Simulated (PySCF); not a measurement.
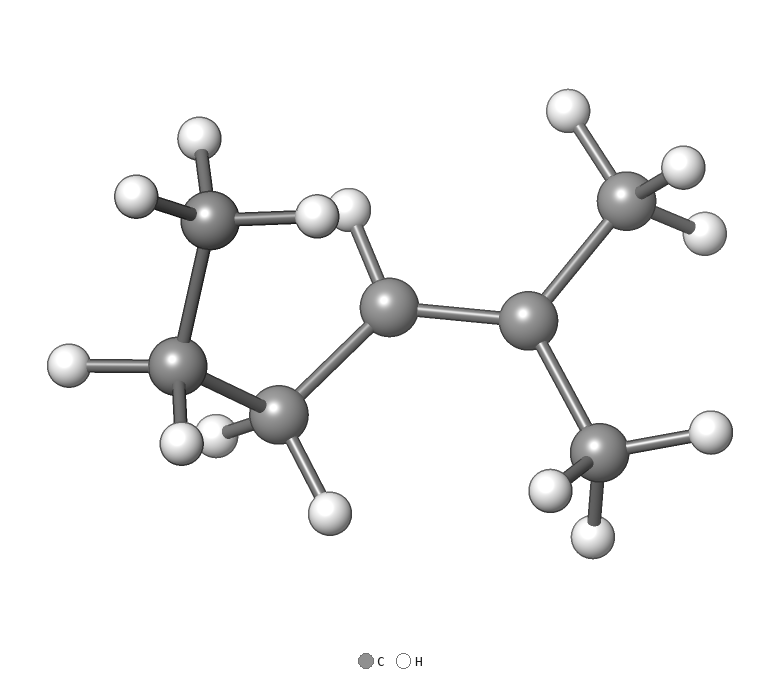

A ball-and-stick model of a molecule. Every bond is drawn as one stick, whatever its order.

Geometry: an image of a reaction path computed with GFN2-xTB, not a minimum.

Which formula does it have?

Answer. C7H14, 21 atoms: 7 carbon and 14 hydrogen.

Name functional groups in it.

Answer. Among them: alkene.

Describe its rings.

Answer. It has no ring.

Count the bonded pairs by element.

Answer. 14 C–H, 6 C–C.

Give a SMILES string for it.

Answer. CCCC=C(C)C

Time and hardware: the PBE0/pcSseg-1 NMR shielding run behind this (21 atoms in its input) took 29 s (wall time) on one thread of Arm Neoverse V1, with a peak memory of 0.87 GiB. The host was shared, so the time is rough.
